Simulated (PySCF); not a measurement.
## C₂H₄F₂O: geometry relaxation

The run: geometry relaxation of C₂H₄F₂O, SMILES OCC(F)F. Method and program: PBE0-D3(BJ)/def2-SVP geometry optimisation from a GFN2-xTB Hessian, gas phase (PySCF 2.14.0).

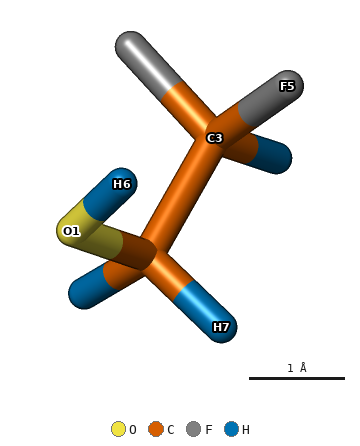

Fig. 1: The input geometry (stick view, seen at a tilt; atoms are numbered from 1 in the order of the input).

### Input file
```
{"job": {"kind": "geom", "xc": "PBE0", "basis": "def2-SVP", "d3": "d3bj", "grid": 1, "maxiter": 40}, "charge": 0, "multiplicity": 1}
O     -1.276596     0.757663    -0.597128
C     -0.633229    -0.365000    -0.076385
C      0.868759    -0.144965     0.126982
F      1.489390     0.167983    -1.029944
F      1.064491     0.912248     0.960412
H     -1.041564     1.533394    -0.071470
H     -1.055907    -0.662988     0.895434
H     -0.776752    -1.173265    -0.796568
H      1.374970    -1.019076     0.563488
```

The first line tells a small driver script what to run in PySCF; the rest is the geometry in Å.

Command:
```bash
OMP_NUM_THREADS=1 python <driver script> task.json out
```

### What the program printed
```
step      E/eV     max force
  0     -9602.64665   0.9467
  1     -9602.66878   0.2115
  2     -9602.66675   0.2446
  3     -9602.67191   0.0566
  4     -9602.67231   0.0094
```

### Trajectory as extended XYZ (Å, eV, eV/Å), 5 frames, from step=0 to step=4
```
9
Properties=species:S:1:pos:R:3:forces:R:3 step=0 energy=-9602.64665
O    -1.2766    0.7577   -0.5971    0.1070   0.0730  -0.0840
C    -0.6332   -0.3650   -0.0764    0.5090   0.7980   0.0180
C     0.8688   -0.1450    0.1270   -0.2210   0.1710  -0.2390
F     1.4894    0.1680   -1.0299   -0.1750  -0.1310  -0.0310
F     1.0645    0.9122    0.9604   -0.2340  -0.0170   0.0700
H    -1.0416    1.5334   -0.0715    0.0470  -0.1750   0.0550
H    -1.0559   -0.6630    0.8954   -0.0260  -0.2360   0.2040
H    -0.7768   -1.1733   -0.7966    0.0080  -0.3150  -0.0730
H     1.3750   -1.0191    0.5635   -0.0160  -0.1680   0.0810
9
Properties=species:S:1:pos:R:3:forces:R:3 step=1 energy=-9602.66878
O    -1.2497    0.7904   -0.5746    0.0350   0.1370   0.1150
C    -0.6213   -0.3522   -0.0939   -0.0720  -0.1210   0.0650
C     0.8595   -0.1379    0.1173    0.0180  -0.0430   0.0040
F     1.4900    0.0773   -1.0559   -0.0110   0.0520   0.1770
F     1.0172    0.9773    0.8878    0.0570  -0.1070  -0.1090
H    -1.0265    1.5165    0.0266   -0.0310  -0.1590  -0.1360
H    -1.0483   -0.7169    0.8674    0.0340   0.0630  -0.0820
H    -0.7562   -1.1594   -0.8333    0.0120   0.0550   0.0390
H     1.3486   -0.9892    0.6335   -0.0430   0.1220  -0.0720
9
Properties=species:S:1:pos:R:3:forces:R:3 step=2 energy=-9602.66675
O    -1.2446    0.7689   -0.6122   -0.0530  -0.1200  -0.0700
C    -0.6245   -0.3534   -0.0781   -0.0860  -0.2160  -0.0760
C     0.8539   -0.1388    0.1185   -0.0330  -0.0540   0.0960
F     1.4566    0.1842   -1.0367    0.0890   0.0150  -0.1320
F     1.0177    0.9103    0.9693    0.0480   0.1170   0.0530
H    -0.9920    1.5172   -0.0641    0.0100   0.1740   0.0970
H    -1.0462   -0.6676    0.9002    0.0050   0.0310  -0.0190
H    -0.7691   -1.1975   -0.7744    0.0010   0.0930   0.0180
H     1.3618   -1.0173    0.5523    0.0200  -0.0400   0.0330
9
Properties=species:S:1:pos:R:3:forces:R:3 step=3 energy=-9602.67191
O    -1.2531    0.7768   -0.5916    0.0010  -0.0200  -0.0350
C    -0.6247   -0.3554   -0.0854    0.0260   0.0500   0.0050
C     0.8572   -0.1394    0.1192   -0.0110   0.0040  -0.0130
F     1.4787    0.1334   -1.0427    0.0050  -0.0120  -0.0400
F     1.0260    0.9421    0.9284   -0.0260   0.0300   0.0270
H    -1.0146    1.5182   -0.0235    0.0080   0.0220   0.0280
H    -1.0467   -0.6896    0.8842   -0.0080  -0.0160   0.0160
H    -0.7641   -1.1756   -0.8050    0.0000  -0.0270  -0.0130
H     1.3548   -1.0046    0.5912    0.0050  -0.0320   0.0240
9
Properties=species:S:1:pos:R:3:forces:R:3 step=4 energy=-9602.67231
O    -1.2504    0.7801   -0.5894    0.0010   0.0030  -0.0030
C    -0.6239   -0.3547   -0.0871    0.0030  -0.0030  -0.0060
C     0.8573   -0.1394    0.1182   -0.0060   0.0000   0.0070
F     1.4807    0.1232   -1.0454    0.0060  -0.0020  -0.0070
F     1.0223    0.9491    0.9202   -0.0010   0.0080   0.0040
H    -1.0161    1.5167   -0.0121   -0.0010  -0.0010  -0.0030
H    -1.0470   -0.6939    0.8810   -0.0030   0.0000   0.0020
H    -0.7629   -1.1735   -0.8096    0.0010  -0.0010  -0.0010
H     1.3534   -1.0016    0.5991    0.0000  -0.0040   0.0070
```

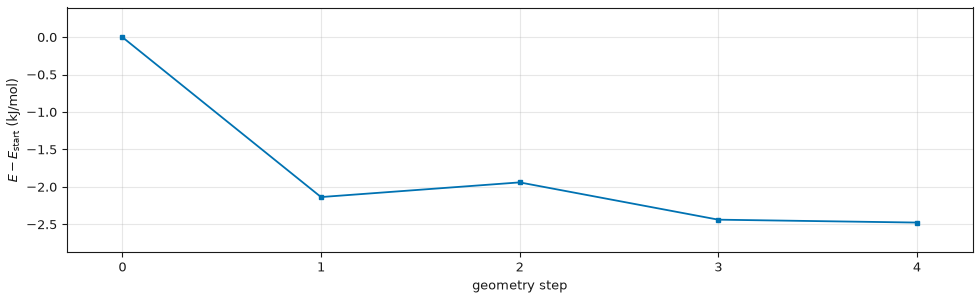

Fig. 2: Progress of the relaxation, step by step (steps are counted from 0).

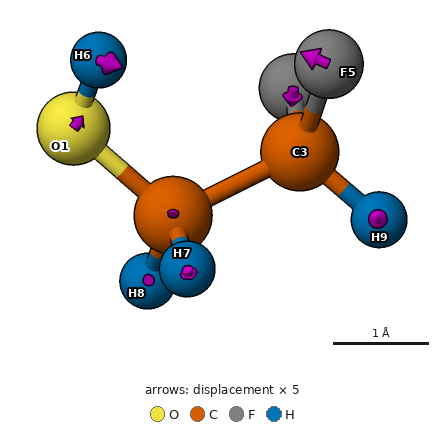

Fig. 3: The starting structure with the displacements as pink arrows, magnified 5 times (ball-and-stick view, seen at a tilt). The two geometries are laid on each other by the best rigid fit. F5 moves most after the best rigid fit: 0.069 Å. By element the largest moves are F 0.069 Å, H 0.067 Å, O 0.035 Å, C 0.017 Å. Distances before and after: C2–C3 1.532 → 1.511 Å, C2–H7 1.101 → 1.110 Å, C2–H8 1.092 → 1.101 Å, O1–C2 1.395 → 1.390 Å. Among the angles that change: H7–C2–H8 109.3° → 107.3°, C2–O1–H6 109.3° → 107.3°. After 4 geometry steps the energy has fallen by 2.48 kJ/mol. Largest force component: 0.8 eV/Å at the start, 0.008 eV/Å at the end. (Atoms are counted from 1 in the order of the input.)

### Summary

- outcome: converged
- total energy: −352.891701 hartree
- hardware: 1 CPU thread, shared host
- wall time: 12 s
- peak memory: 0.37 GiB

Hardware used: one thread of Arm Neoverse V1. The machine was shared with other jobs.
